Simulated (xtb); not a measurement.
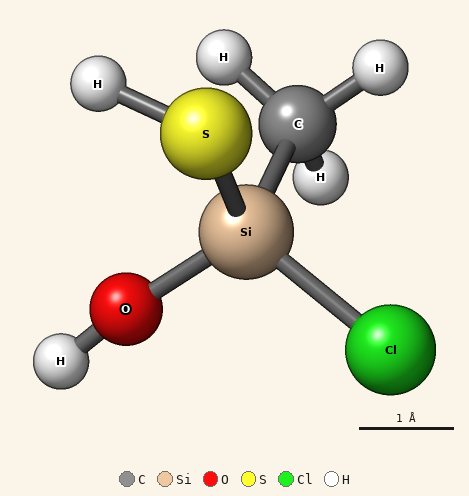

Fig. 1: The structure as given in the input (ball-and-stick view, seen at a tilt).

Run report: CH$_{5}$ClOSSi, frequency calculation (part 1 of 2)

CH$_{5}$ClOSSi, computed with GFN1-xTB (xtb 6.7.1 later snapshot).

The geometry was optimised with GFN1-xTB.

### What the program printed
```
* xtb version 6.7.1
   ID    Z sym.   atoms
    1    6 c      1
    2   14 si     2
    3    8 o      3
    4   16 s      4
    5   17 cl     5
    6    1 h      6-10

           -------------------------------------------------
          |                Calculation Setup                |
           -------------------------------------------------

          program call               : xtb struc.tmol --input input.inp --gfn 1 --hess
          coordinate file            : struc.tmol
          omp threads                :                     1

           -------------------------------------------------
          |                 G F N 1 - x T B                 |
           -------------------------------------------------

      * Hamiltonian:
        H0-scaling (s, p, d)           1.850000    2.250000    2.000000
        zeta-weighting                 0.000000
      * Dispersion:
        s8                             2.400000
        a1                             0.630000
        a2                             5.000000
        s9                             0.000000
      * Repulsion:
        kExp                           1.500000
        rExp                           1.000000
      * Coulomb:
        alpha                          2.000000
        third order                    atomic
        anisotropic                    false
      * Halogen bond correction:
        rad-scale                      1.300000
        damping                        0.440000

          ...................................................
          :                      SETUP                      :
          :.................................................:
          :  # basis functions                  48          :
          :  # atomic orbitals                  45          :
          :  # shells                           23          :
          :  # electrons                        32          :
          :  # halogen bonds                     2          :
          :  max. iterations                   250          :
          :  Hamiltonian                  GFN1-xTB          :
          :  restarted?                      false          :
          :  GBSA solvation                  false          :
          :  PC potential                    false          :
          :  electronic temp.          300.0000000     K    :
          :  accuracy                    1.0000000          :
          :  -> integral cutoff          0.2500000E+02      :
          :  -> integral neglect         0.1000000E-07      :
          :  -> SCF convergence          0.1000000E-05 Eh   :
          :  -> wf. convergence          0.2000000E-04 e    :
          :  Broyden damping             0.4000000          :
          :  net charge                          0          :
          :  unpaired electrons                  0          :
          ...................................................

 iter      E             dE          RMSdq      gap      omega  full diag
   1    -19.6305441 -0.196305E+02  0.738E+00    6.96       0.0  T
   2    -19.6376202 -0.707612E-02  0.437E+00    7.28       1.0  T
   3    -19.6232566  0.143636E-01  0.104E+00    7.07       1.0  T
   4    -19.6402186 -0.169620E-01  0.161E-01    7.20       1.0  T
   5    -19.6403585 -0.139939E-03  0.564E-02    7.21       1.0  T
   6    -19.6403738 -0.152915E-04  0.618E-03    7.22       5.1  T
   7    -19.6403740 -0.200296E-06  0.198E-03    7.22      16.0  T
   8    -19.6403741 -0.255321E-07  0.401E-04    7.22      78.8  T
   9    -19.6403741 -0.236812E-08  0.411E-05    7.22     770.3  T
  10    -19.6403741 -0.541789E-11  0.171E-05    7.22    1850.0  T

   *** convergence criteria satisfied after 10 iterations ***

         #    Occupation            Energy/Eh            Energy/eV
      -------------------------------------------------------------
         1        2.0000           -0.8909612             -24.2443
       ...           ...                  ...                  ...
        10        2.0000           -0.4928841             -13.4121
        11        2.0000           -0.4889477             -13.3049
        12        2.0000           -0.4620209             -12.5722
        13        2.0000           -0.4572580             -12.4426
        14        2.0000           -0.4492889             -12.2258
        15        2.0000           -0.4175425             -11.3619
        16        2.0000           -0.4058044             -11.0425 (HOMO)
        17                         -0.1405152              -3.8236 (LUMO)
        18                         -0.1356213              -3.6904
        19                         -0.1191566              -3.2424
        20                         -0.1153544              -3.1390
        21                         -0.0991885              -2.6991
       ...                                ...                  ...
        45                          1.3848807              37.6845
      -------------------------------------------------------------
                  HL-Gap            0.2652891 Eh            7.2189 eV
             Fermi-level           -0.2731598 Eh           -7.4331 eV

 SCC (total)                   0 d,  0 h,  0 min,  0.011 sec
 SCC setup                      ...        0 min,  0.000 sec (  0.831%)
 Dispersion                     ...        0 min,  0.000 sec (  0.330%)
 classical contributions        ...        0 min,  0.000 sec (  0.109%)
 integral evaluation            ...        0 min,  0.002 sec ( 23.085%)
 iterations                     ...        0 min,  0.004 sec ( 35.010%)
 molecular gradient             ...        0 min,  0.004 sec ( 38.921%)
 printout                       ...        0 min,  0.000 sec (  1.572%)

         :::::::::::::::::::::::::::::::::::::::::::::::::::::
         ::                     SUMMARY                     ::
         :::::::::::::::::::::::::::::::::::::::::::::::::::::
         :: total energy             -19.510016558815 Eh    ::
         :: gradient norm              0.000188972423 Eh/a0 ::
         :: HOMO-LUMO gap              7.218884620820 eV    ::
         ::.................................................::
         :: SCC energy               -19.640374057394 Eh    ::
         :: -> electrostatic           0.043337177977 Eh    ::
         :: repulsion energy           0.134703821648 Eh    ::
         :: dispersion energy         -0.004346323069 Eh    ::
         :: halogen bond corr.         0.000000000000 Eh    ::
         :: add. restraining           0.000000000000 Eh    ::
         :: total charge               0.000000000000 e     ::
         :::::::::::::::::::::::::::::::::::::::::::::::::::::

           -------------------------------------------------
          |                Numerical Hessian                |
           -------------------------------------------------
step length          :   0.01000
SCC accuracy         :   0.30000
Hessian scale factor :   1.00000
frozen atoms in %    :   0.00000    0
RMS gradient         :   0.00019
estimated CPU  time      0.01 min

writing file <hessian>, containing the non-mass-weighted Hessian matrix in atomic units (Eₕ/Bohr²).

 projected vibrational frequencies (cm⁻¹)
eigval :       -0.00    -0.00    -0.00     0.00     0.00     0.00
eigval :      128.82   137.55   149.59   200.48   213.73   240.03
eigval :      251.64   300.83   322.74   496.16   595.25   654.29
eigval :      677.17   740.61   748.46   908.31  1350.44  1465.57
eigval :     1469.24  2626.02  2984.19  3010.32  3021.94  3829.74
           -------------------------------------------------
          |                Property Printout                |
           -------------------------------------------------

    * Orbital Energies and Occupations

         #    Occupation            Energy/Eh            Energy/eV
      -------------------------------------------------------------
         1        2.0000           -0.8909608             -24.2443
       ...           ...                  ...                  ...
         4        2.0000           -0.6391009             -17.3908
         5        2.0000           -0.5977601             -16.2659
         6        2.0000           -0.5479632             -14.9108
         7        2.0000           -0.5440600             -14.8046
         8        2.0000           -0.5293588             -14.4046
         9        2.0000           -0.5045348             -13.7291
        10        2.0000           -0.4928842             -13.4121
        11        2.0000           -0.4889479             -13.3049
        12        2.0000           -0.4620207             -12.5722
        13        2.0000           -0.4572578             -12.4426
        14        2.0000           -0.4492888             -12.2258
        15        2.0000           -0.4175425             -11.3619
        16        2.0000           -0.4058043             -11.0425 (HOMO)
        17                         -0.1405152              -3.8236 (LUMO)
        18                         -0.1356212              -3.6904
        19                         -0.1191567              -3.2424
        20                         -0.1153544              -3.1390
        21                         -0.0991884              -2.6991
        22                         -0.0843537              -2.2954
        23                         -0.0685112              -1.8643
        24                         -0.0445280              -1.2117
        25                         -0.0400704              -1.0904
        26                         -0.0288222              -0.7843
        27                         -0.0213609              -0.5813
       ...                                ...                  ...
        45                          1.3848807              37.6845
      -------------------------------------------------------------
                  HL-Gap            0.2652891 Eh            7.2189 eV
             Fermi-level           -0.2731598 Eh           -7.4331 eV

  Mulliken/CM5 charges         n(s)   n(p)   n(d)
     1     -0.17711 -0.28718   1.002  3.175  0.000
     2      0.43749  0.30856   1.012  1.422  1.128
     3     -0.51089 -0.69094   1.619  4.892  0.000
     4     -0.20931 -0.25129   1.885  4.337 -0.012
     5     -0.14178 -0.09526   1.891  5.260 -0.010
     6      0.03543  0.08947   0.965  0.000  0.000
     7      0.02971  0.08323   0.970  0.000  0.000
     8      0.03048  0.08438   0.970  0.000  0.000
     9      0.36300  0.54194   0.637  0.000  0.000
    10      0.14298  0.21707   0.857  0.000  0.000

Wiberg/Mayer (AO) data.
largest (>0.10) Wiberg bond orders for each atom

 ---------------------------------------------------------------------------
     #   Z sym  total        # sym  WBO       # sym  WBO       # sym  WBO
```

The xtb run behind this (10 atoms in its input) needed 0.56 s of wall time on one thread of Arm Neoverse V1. Command: `xtb struc.tmol --input input.inp --gfn 1 --hess > out.txt 2> xtb.err`. The host was shared with other jobs.
